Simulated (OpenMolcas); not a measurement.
# V³⁺ complex: multiconfigurational calculation

- system: V³⁺ with 6 ligands (F and H2O; tetragonal octahedron, 2.03 Å), neutralised by 6 outer point charges of +0.17 e, whose field is part of the energies.
- method: state-averaged SS-CASPT2, IPEA shift 0.25, imaginary shift 0.2 hartree, closed shells 3s 3p of the metal and the valence shells of the ligands correlated, active space 2 electrons in the shell 3d, basis ANO-RCC-VTZP on the metal and ANO-RCC-VDZP on the ligands, DKH2 scalar Hamiltonian, spin-orbit coupling by RASSI with atomic mean-field integrals (OpenMolcas)

## Input file
```
&GATEWAY
Coord
11

V 0.0 0.0 0.0
F 2.030000 0.000000 0.000000
F 0.000000 2.030000 0.000000
F -2.030000 0.000000 0.000000
F 0.000000 -2.030000 0.000000
O 0.000000 0.000000 2.082780
H 0.779741 0.000000 2.659758
H -0.779741 0.000000 2.659758
O 0.000000 0.000000 -2.082780
H 0.779741 0.000000 -2.659758
H -0.779741 0.000000 -2.659758
Basis=V.ANO-RCC-VTZP,F.ANO-RCC-VDZP,H.ANO-RCC-VDZP,O.ANO-RCC-VDZP
Group=XYZ
NoMove
AngMom=0.0 0.0 0.0
AMFI
RICD
XField
3 Angstrom 0
4.630000 0.000000 0.000000 0.166667
0.000000 4.630000 0.000000 0.166667
0.000000 0.000000 5.682780 0.166667
&SEWARD
&RASSCF
FileOrb=start.orb
Symmetry=1
Spin=3
nActEl=2 0 0
Inactive=18 21
Ras2=5 0
CIRoot=10 10 1
SDav=10
CIMx=300
Iter=150 100
PrWF=0.3
OrbListing=Nothing
MaxOrb=0
LevShft=1.0
>>> COPY $Project.JobIph JOB001
&RASSCF
FileOrb=start.orb
Symmetry=1
Spin=1
nActEl=2 0 0
Inactive=18 21
Ras2=5 0
CIRoot=15 15 1
SDav=15
CIMx=300
Iter=150 100
PrWF=0.3
OrbListing=Nothing
MaxOrb=0
LevShft=1.0
>>> COPY $Project.JobIph JOB002
&RASSI
NrOfJobIphs=2 10 15
1 2 3 4 5 6 7 8 9 10
1 2 3 4 5 6 7 8 9 10 11 12 13 14 15
IphNames
JOB001
JOB002
EJob
SpinOrbit
DIPRint=1.0
SOCoupling=1000.0
Subsets=2
Property=9
'ANGMOM' 1 'ANGMOM' 2 'ANGMOM' 3 'MLTPL  1' 1 'MLTPL  1' 2 'MLTPL  1' 3
'AMFI' 1 'AMFI' 2 'AMFI' 3
SOProperty=3
'ANGMOM' 1 'ANGMOM' 2 'ANGMOM' 3
>>> COPY JOB001 $Project.JobIph
&CASPT2
Multistate=10 1 2 3 4 5 6 7 8 9 10
NoMult
Frozen=5 6
IPEA=0.25
Imaginary=0.2
MaxIter=60
WThr=0.0 0.3 0.05
PrWF=0.5
NoMix
>>> COPY JOB002 $Project.JobIph
&CASPT2
Multistate=15 1 2 3 4 5 6 7 8 9 10 11 12 13 14 15
NoMult
Frozen=5 6
IPEA=0.25
Imaginary=0.2
MaxIter=60
WThr=0.0 0.3 0.05
PrWF=0.5
NoMix
```

The file start.orb holds starting orbitals from an earlier step. A driver script formed the levels outside the program, from RASSI's spin-orbit matrix and the CASPT2 energies (for multi-state variants, the effective Hamiltonian), averaged over the components of each term or state. The log and the time are those of the CASPT2 step.

Command:
```bash
OMP_NUM_THREADS=1 MOLCAS_MEM=2457 MOLCAS_PROJECT=a pymolcas a.inp > a.log  # once for each step of the input, in one work folder
```

## Output (extracts)
```
--- CASPT2 ---
Orbital specifications:
      -----------------------

      Symmetry species                           1   2
                                                ag  au
      Frozen orbitals                            5   6
      Inactive orbitals                         13  15
      Active orbitals                            5   0
      Secondary orbitals                        59  60
      Deleted orbitals                           0   0
      Number of basis functions                 82  81
Type of calculation                        SS-CASPT2
      Fock operator                              state-specific
      IPEA shift                                 0.25
      Real shift                                 0.00
      Imaginary shift                            0.20
      The input orbitals will be transformed to quasi-canonical
Reference energy:       -1499.0614404336
      E2 (Non-variational):      -1.6787877586
      Shift correction:          -0.0049027152
      E2 (Variational):          -1.6836904739
      Total energy:           -1500.7451309074
      Residual norm:              0.0000006502
      Reference weight:           0.71171
      Contributions to the CASPT2 correlation energy
      Active & Virtual Only:         -0.0061909547
      One Inactive Excited:          -0.1293471765
      Two Inactive Excited:          -1.5432496275
Reference energy:       -1499.0523827344
      E2 (Non-variational):      -1.6777944023
      Shift correction:          -0.0048852373
      E2 (Variational):          -1.6826796396
      Total energy:           -1500.7350623740
      Residual norm:              0.0000007732
      Reference weight:           0.71202
      Contributions to the CASPT2 correlation energy
      Active & Virtual Only:         -0.0059815808
      One Inactive Excited:          -0.1298011097
      Two Inactive Excited:          -1.5420117118
::    CASPT2 Root  1     Total energy:  -1500.74513091
::    CASPT2 Root  2     Total energy:  -1500.73506237
::    CASPT2 Root  3     Total energy:  -1500.72952331
::    CASPT2 Root  4     Total energy:  -1500.68555808
::    CASPT2 Root  5     Total energy:  -1500.68521064
::    CASPT2 Root  6     Total energy:  -1500.68006422
::    CASPT2 Root  7     Total energy:  -1500.64705598
::    CASPT2 Root  8     Total energy:  -1500.62064507
::    CASPT2 Root  9     Total energy:  -1500.63845769
::    CASPT2 Root 10     Total energy:  -1500.60854905
--- CASPT2 ---
Orbital specifications:
      -----------------------

      Symmetry species                           1   2
                                                ag  au
      Frozen orbitals                            5   6
      Inactive orbitals                         13  15
      Active orbitals                            5   0
      Secondary orbitals                        59  60
      Deleted orbitals                           0   0
      Number of basis functions                 82  81
Type of calculation                        SS-CASPT2
      Fock operator                              state-specific
      IPEA shift                                 0.25
      Real shift                                 0.00
      Imaginary shift                            0.20
      The input orbitals will be transformed to quasi-canonical
Reference energy:       -1498.9984060898
      E2 (Non-variational):      -1.6945928143
      Shift correction:          -0.0049902520
      E2 (Variational):          -1.6995830664
      Total energy:           -1500.6979891562
      Residual norm:              0.0000003605
      Reference weight:           0.70904
      Contributions to the CASPT2 correlation energy
      Active & Virtual Only:         -0.0124525448
      One Inactive Excited:          -0.1315166540
      Two Inactive Excited:          -1.5506236155
Reference energy:       -1498.9978672320
      E2 (Non-variational):      -1.6937731157
      Shift correction:          -0.0049972888
      E2 (Variational):          -1.6987704045
      Total energy:           -1500.6966376364
      Residual norm:              0.0000002739
      Reference weight:           0.70916
      Contributions to the CASPT2 correlation energy
      Active & Virtual Only:         -0.0121150898
      One Inactive Excited:          -0.1314080631
      Two Inactive Excited:          -1.5502499627
::    CASPT2 Root  1     Total energy:  -1500.69798916
::    CASPT2 Root  2     Total energy:  -1500.69663764
::    CASPT2 Root  3     Total energy:  -1500.68574053
::    CASPT2 Root  4     Total energy:  -1500.67990519
::    CASPT2 Root  5     Total energy:  -1500.67756042
::    CASPT2 Root  6     Total energy:  -1500.63957142
::    CASPT2 Root  7     Total energy:  -1500.63270292
::    CASPT2 Root  8     Total energy:  -1500.62766221
::    CASPT2 Root  9     Total energy:  -1500.63273652
::    CASPT2 Root 10     Total energy:  -1500.61334207
::    CASPT2 Root 11     Total energy:  -1500.60472231
::    CASPT2 Root 12     Total energy:  -1500.58263279
::    CASPT2 Root 13     Total energy:  -1500.57086138
::    CASPT2 Root 14     Total energy:  -1500.56422178
::    CASPT2 Root 15     Total energy:  -1500.48144099
```

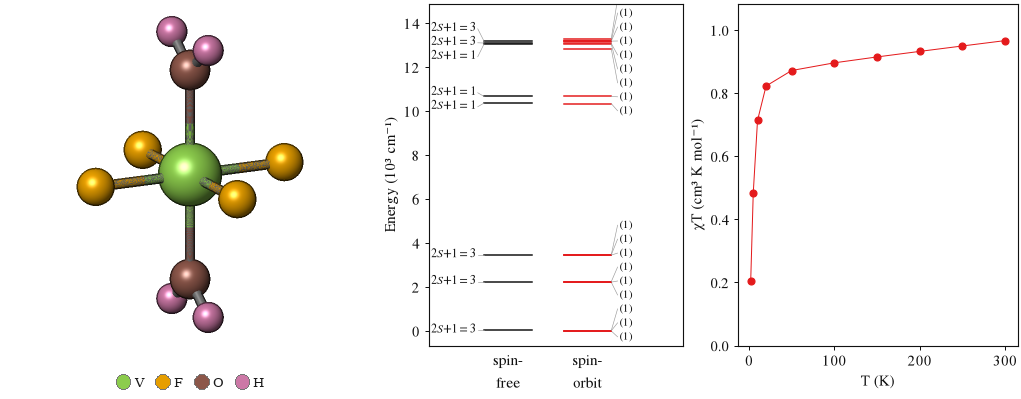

V³⁺ (3d²) with 6 ligands, F⁻ with axial H₂O, at 2.03 Å (arrangement: tetragonal octahedron, Ci), axial distortion 1.026, neutralised by outer point charges of +0.17 e, and its levels and susceptibility. Labels give the representation in O, Td, D4 or D3 as the site allows (double group for half-integer spin) where it could be assigned and, in brackets, the degeneracy; spin-free states, where drawn, share the zero of the spin-orbit levels. Powder susceptibility by Van Vleck's formula. The ground level is non-degenerate, 100 % from states of spin multiplicity 3. The next level lies at 9.5 cm⁻¹. χT is 0.204 cm³ K mol⁻¹ at 2 K and 0.967 at 300 K, an effective moment of 2.78 μB.

## Key numbers

- outcome: converged
- energy of the lowest spin-free term: −1500.74513 hartree
- energy of the lowest spin-orbit level: −1500.74524 hartree
- CASPT2 correlation energy: −1.6837 hartree
- largest spread among components of a term: 0.0 cm⁻¹
- lowest reference weight: 0.707
- hardware: 1 thread of Arm Neoverse V1, 24 GiB of memory available, shared host
- wall time: 2 min
- peak memory: 0.2 GiB

## Remarks

Caveats: distances are set from ionic radii, not optimised.
